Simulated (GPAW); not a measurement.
Consider ZrO2 (fluorite (ZrO2)1-x(TiO2)x, x = 0, Fm-3m).

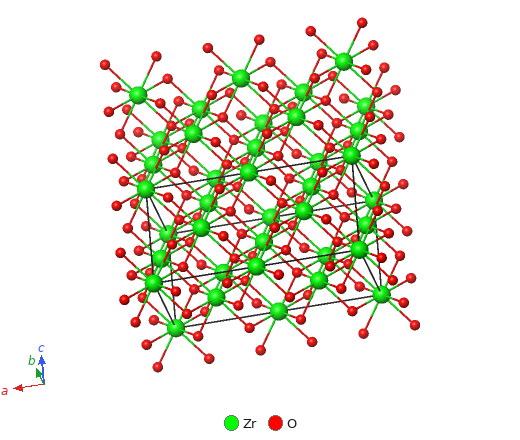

The structure (zirconium green, oxygen red). 1×1×2 cells are drawn. Some periodic images of atoms are drawn too.

```xyz
24
Lattice="10.1800 0.0000 0.0000 0.0000 5.0900 0.0000 0.0000 0.0000 5.0900" Properties=species:S:1:pos:R:3 pbc="T T T"
Zr    0.0000    0.0000    0.0000
O     1.2725    1.2725    1.2725
O     3.8175    3.8175    3.8175
Zr    0.0000    2.5450    2.5450
O     1.2725    3.8175    3.8175
O     3.8175    1.2725    1.2725
Zr    2.5450    0.0000    2.5450
O     3.8175    1.2725    3.8175
O     1.2725    3.8175    1.2725
Zr    2.5450    2.5450    0.0000
O     3.8175    3.8175    1.2725
O     1.2725    1.2725    3.8175
Zr    5.0900    0.0000    0.0000
O     6.3625    1.2725    1.2725
O     8.9075    3.8175    3.8175
Zr    5.0900    2.5450    2.5450
O     6.3625    3.8175    3.8175
O     8.9075    1.2725    1.2725
Zr    7.6350    0.0000    2.5450
O     8.9075    1.2725    3.8175
O     6.3625    3.8175    1.2725
Zr    7.6350    2.5450    0.0000
O     8.9075    3.8175    1.2725
O     6.3625    1.2725    3.8175
```

Absorber: atom 2, with 4 Zr at 2.20 Å (tetrahedral). Method: GPAW, PBE, excited-electron core hole (neutral cell), 24-atom cell with 5.1 Å between holes, 3×5×5 k points, dipole transitions, Gaussian full width 0.9 eV up to 4 eV, rising linearly to 3.5 eV at 25 eV.

Q: Predict the near-edge structure at the O K edge.

Main maxima up to 24 eV above the zero (height): 0.5 eV (1.76), 3.8 eV (3.23), 11.1 eV (1.46) and 22.0 eV (1.18). A K edge sees empty p states; the first features are O p mixed into the empty d states of the Zr neighbours, and the broad ones above probably into the cations' higher empty bands. The total-energy difference is 539.83 eV. One term is added: -8.91 eV, since the hole is spin-paired here and a spin-polarised one costs that much less in the free atom (computed apart). The photon energy is then 530.92 eV. The functional leaves an error of a few eV in such absolute values.

The O K spectrum (energy from the bottom of the conduction band, which holds the excited electron; intensity scaled to a mean of 1 over the first 20 eV):

```
E (eV)  intensity
  -2.0       0.00
  -0.5       0.07
   1.0       1.06
   2.5       0.71
   4.0       3.00
   5.5       0.74
   7.0       0.60
   8.5       0.30
  10.0       0.98
  11.5       1.43
  13.0       1.28
  14.5       0.94
  16.0       0.89
  17.5       0.67
  19.0       0.61
  20.5       0.93
  22.0       1.18
  23.5       0.93
  25.0       0.58
  26.5       0.48
  28.0       0.49
  29.5       0.58
```

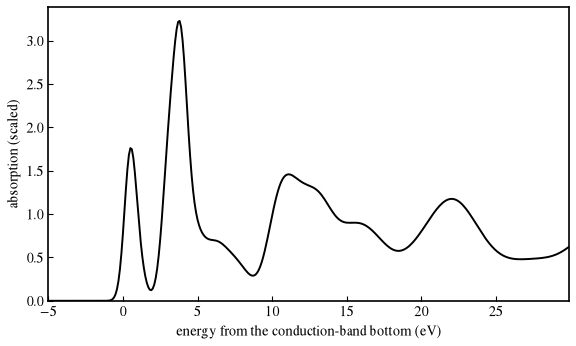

The O K edge.

The holes are only 5.1 Å apart, so the shape is probably not converged with cell size; no larger cell was run here. The mesh is coarse (0.25 Å⁻¹ between points), so small maxima may be mesh ripples. Lifetime broadening is put in by hand, and intensities beyond about 20 eV depend on it and on the partial waves.

Run times and hardware (GPAW, PBE, ZrO2, 24 atoms, cutoff 500 eV), all on 4 MPI ranks of AMD EPYC 9B14 (Zen 4), shared host:

| run | k-mesh | spectrum's k-mesh | empty bands | core hole | wall time |
| --- | --- | --- | --- | --- | --- |
| SCF | 3×5×5 | – | – | – | 2.4 min |
| core-level spectrum | 2×4×4 | 3×5×5 | 176 | XCH | 4.3 min |

[Banner, clock and machine lines of the logs are left out without a mark of their own.]

[Logs are printed without paths, hosts, clocks, repeated set-up lines and the standing remarks that a program may print on its own settings, such as how far it seeks lower states.]

[Hosts, paths, dates, database ids (printed as entryN), source tags and the programs' standing remarks are cut or masked in the printed files.]

[Lists of maxima count a maximum above −3 eV only where it reaches 4 % of the highest in the window and stands out from its surroundings by 2 % of it (1.5 % where it reaches 55 %); shoulders and weaker maxima are passed over, and of the rest the first, up to two pre-edge ones and the few strongest are named.]
